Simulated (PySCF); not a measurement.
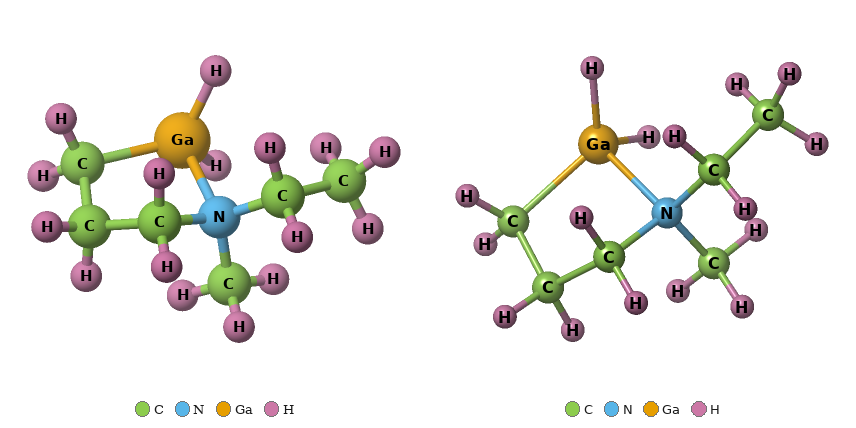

Both panels show the same species.

The computed structure is the end point of a GFN2-xTB optimisation. No frequency run is at hand to confirm it as a minimum.

**Which formula does it have?**

C6H16GaN, 24 atoms: 6 carbon, 16 hydrogen, 1 gallium and 1 nitrogen.

**What is its SMILES?**

CC[N@@+]1(C)CC[CH2][GaH2-]1

More results for the same structure follow; atom numbers are the same in all pictures, views and colours differ.

NMR shielding

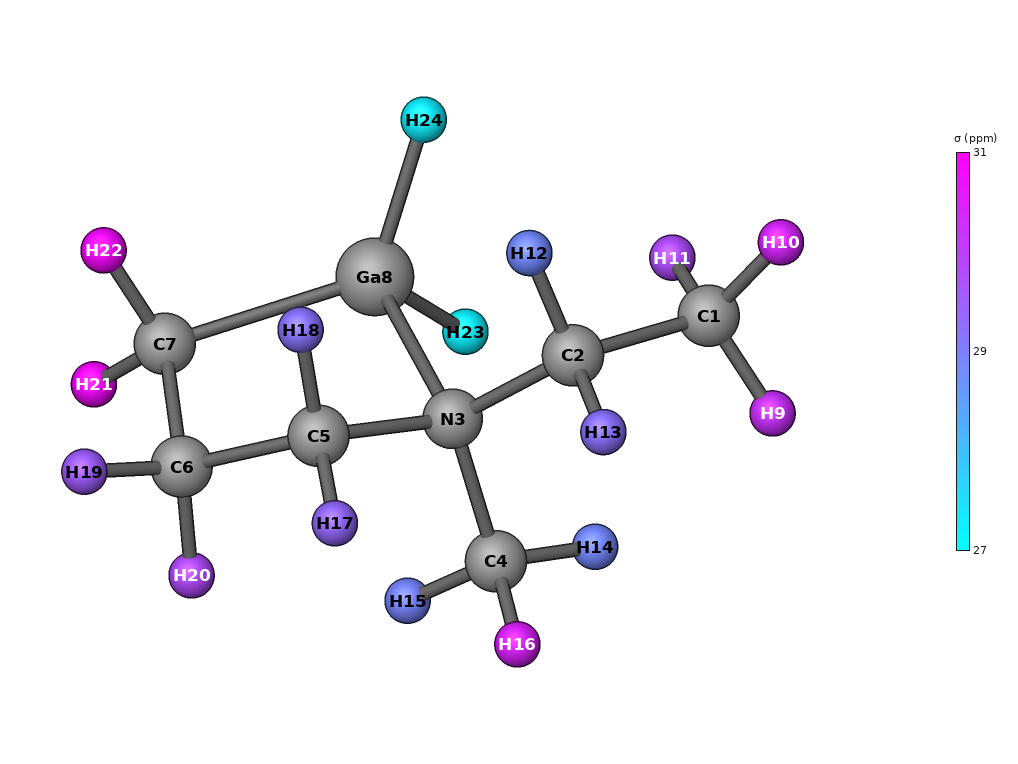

Atoms are coloured by their isotropic NMR shieldings (H only, the others grey). No frequency run is at hand to confirm it as a minimum. Method: GIAO PBE0/pcSseg-1 NMR shielding, non-relativistic, gas phase (PySCF 2.14.0).

List the isotropic NMR shieldings of the H atoms.

```json
{"atom": "H9", "σ (ppm)": "30.22"}
{"atom": "H10", "σ (ppm)": "30.40"}
{"atom": "H11", "σ (ppm)": "29.79"}
{"atom": "H12", "σ (ppm)": "28.82"}
{"atom": "H13", "σ (ppm)": "29.21"}
{"atom": "H14", "σ (ppm)": "28.84"}
{"atom": "H15", "σ (ppm)": "28.90"}
{"atom": "H16", "σ (ppm)": "30.47"}
{"atom": "H17", "σ (ppm)": "29.36"}
{"atom": "H18", "σ (ppm)": "29.17"}
{"atom": "H19", "σ (ppm)": "29.52"}
{"atom": "H20", "σ (ppm)": "29.83"}
{"atom": "H21", "σ (ppm)": "30.87"}
{"atom": "H22", "σ (ppm)": "30.86"}
{"atom": "H23", "σ (ppm)": "27.22"}
{"atom": "H24", "σ (ppm)": "27.26"}
```

Ring current

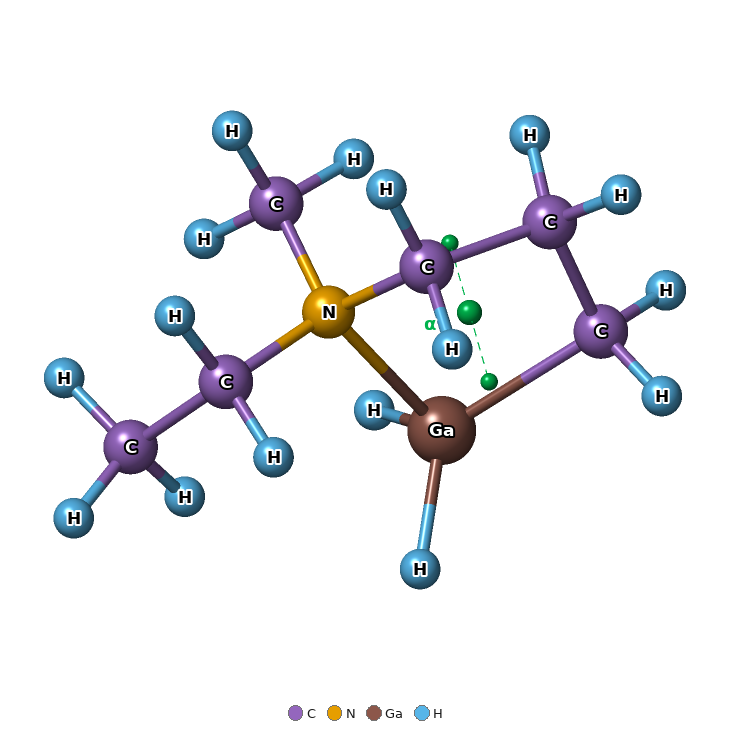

The small points mark where nucleus-independent chemical shifts (NICS) were computed: at the centre of each lettered ring and 1 Å above and below it. No frequency run is at hand to confirm it as a minimum. Method: GIAO PBE0/pcSseg-1 NMR shielding, non-relativistic, gas phase (PySCF 2.14.0).

Give NICS(0), NICS(1) and the out-of-plane component NICS(1)zz for each ring (means of the two sides).

| ring | members | NICS(0) | NICS(1) | NICS(1)zz |
| --- | --- | --- | --- | --- |
| α | C3GaN | −5.2 | −3.2 | −0.6 |

Values in ppm.

**What do the values say about the ring currents?**

Ring α: weak, as in a non-aromatic ring. NICS is one index among several.

Quadrupole coupling

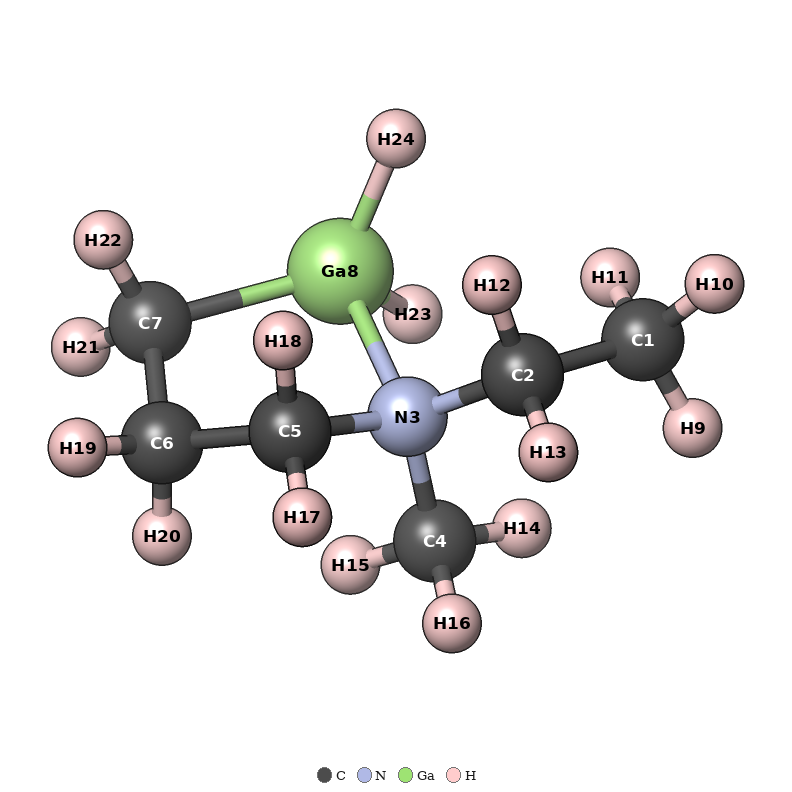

No frequency run is at hand to confirm it as a minimum. Electric field gradients from the ground-state density, PBE0/pcSseg-1 (PySCF 2.14.0), non-relativistic apart from any core potentials.

Give the largest field-gradient component, the quadrupole coupling constant and the asymmetry for 14N at N3 (Q = 20.44 mb), 69Ga at Ga8 (Q = 171 mb).

```
atom  V_zz (a.u.)  e²qQ/h (MHz)     η
  N3       −0.783         −3.76  0.06
 Ga8        2.456          98.7  0.05
```

Charges

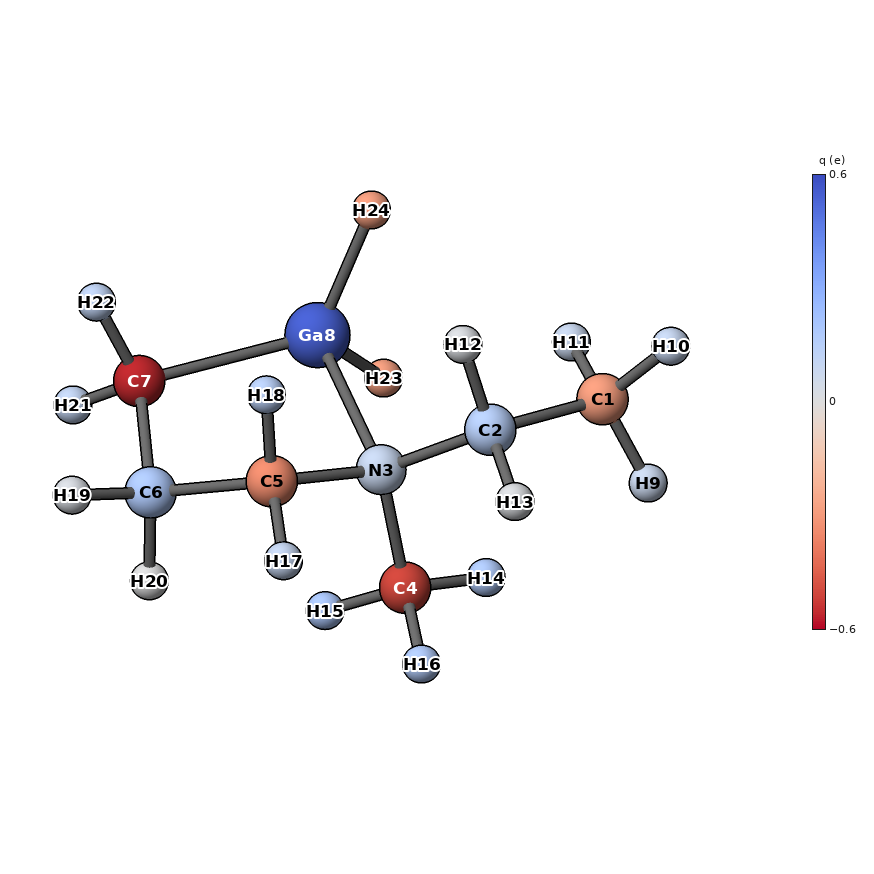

Atoms are coloured by their ESP-fitted charges. No frequency run is at hand to confirm it as a minimum. Properties computed with PBE0/pcSseg-1, gas phase (PySCF 2.14.0).

Give the ESP-fitted charges atom by atom.

```json
{"atom": "C1", "value (e)": "−0.28"}
{"atom": "C2", "value (e)": "0.15"}
{"atom": "N3", "value (e)": "0.09"}
{"atom": "C4", "value (e)": "−0.50"}
{"atom": "C5", "value (e)": "−0.33"}
{"atom": "C6", "value (e)": "0.18"}
{"atom": "C7", "value (e)": "−0.55"}
{"atom": "Ga8", "value (e)": "0.54"}
{"atom": "H9", "value (e)": "0.08"}
{"atom": "H10", "value (e)": "0.09"}
{"atom": "H11", "value (e)": "0.08"}
{"atom": "H12", "value (e)": "0.02"}
{"atom": "H13", "value (e)": "0.01"}
{"atom": "H14", "value (e)": "0.17"}
{"atom": "H15", "value (e)": "0.19"}
{"atom": "H16", "value (e)": "0.17"}
{"atom": "H17", "value (e)": "0.09"}
{"atom": "H18", "value (e)": "0.14"}
{"atom": "H19", "value (e)": "0.02"}
{"atom": "H20", "value (e)": "0.00"}
{"atom": "H21", "value (e)": "0.11"}
{"atom": "H22", "value (e)": "0.11"}
{"atom": "H23", "value (e)": "−0.28"}
{"atom": "H24", "value (e)": "−0.28"}
```

The geometry is semi-empirical. Around Ga such bond lengths and angles can be off by a tenth of an ångström or more and by several degrees, and values that hang on the shape move with them.

Timing: the PBE0/pcSseg-1 NMR shielding run behind this (24 atoms in its input) took 57 s (wall time) on one thread (processor not recorded).
